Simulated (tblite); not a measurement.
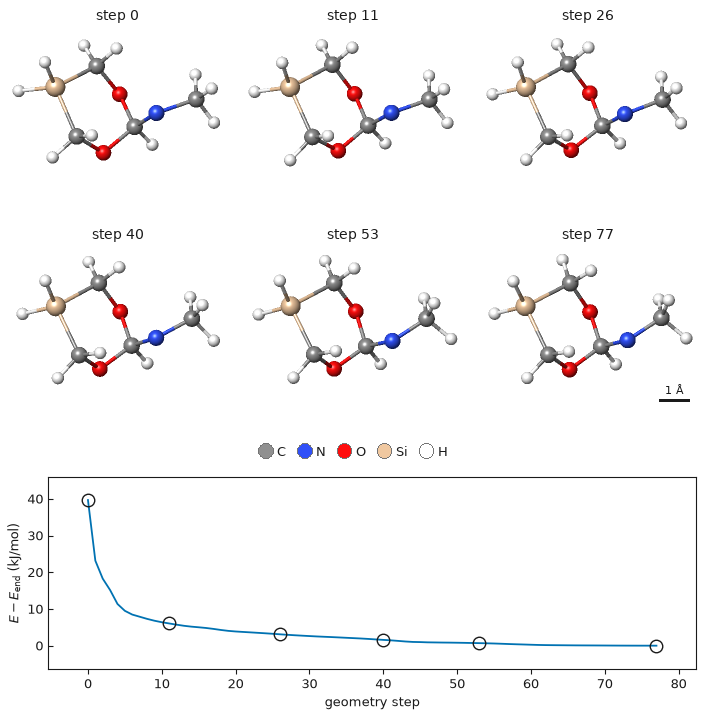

Frames of a relaxation of C₄H₁₀NO₂Si (multiplicity 2), marked on the history of the run. A ball-and-stick model, seen at a tilt.

Method: GFN2-xTB geometry optimisation, gas phase in tblite 0.8.0. 

**What happens along the run?**

The atom that moves furthest after the best rigid fit is an H atom (0.51 Å). Largest moves by element: H 0.51 Å, N 0.30 Å, C 0.18 Å, O 0.17 Å, Si 0.05 Å. Some distances before and after: C–N 1.471 → 1.402 Å, C–O 1.440 → 1.384 Å, C–O 1.452 → 1.411 Å, H–Si 1.501 → 1.464 Å. Among the angles between lasting bonds that change: Si–C–O 116.1° → 105.8°, H–Si–H 106.2° → 114.8°, Si–C–H 108.7° → 114.9°. Among other motions, torsion angles change about C–N by about 40°, C–N by about 25°. After 77 geometry steps the energy has fallen by 39.7 kJ/mol. The run took 0.77 s on 1 thread of Intel(R) Xeon(R) Processor @ 2.70GHz (shared host). From step 0 to 11: an H atom moves most (0.13 Å), energy −33.6 kJ/mol. From step 11 to 26: an H atom moves most (0.15 Å), energy −2.95 kJ/mol. From step 26 to 40: the N atom moves most (0.18 Å), energy −1.52 kJ/mol. From step 40 to 53: an H atom moves most (0.13 Å), energy −0.88 kJ/mol. From step 53 to 77: an H atom moves most (0.14 Å), energy −0.69 kJ/mol.

```csv
step,"E − E(0), kJ/mol"
0,0.00
1,-16.52
2,-21.41
3,-24.52
4,-28.31
5,-30.17
6,-31.19
7,-31.78
8,-32.36
9,-32.86
10,-33.28
14,-34.48
17,-35.10
21,-35.92
24,-36.29
28,-36.82
31,-37.15
35,-37.52
38,-37.83
42,-38.36
45,-38.69
49,-38.83
52,-38.93
56,-39.14
59,-39.34
63,-39.53
66,-39.58
70,-39.62
73,-39.65
77,-39.66
```
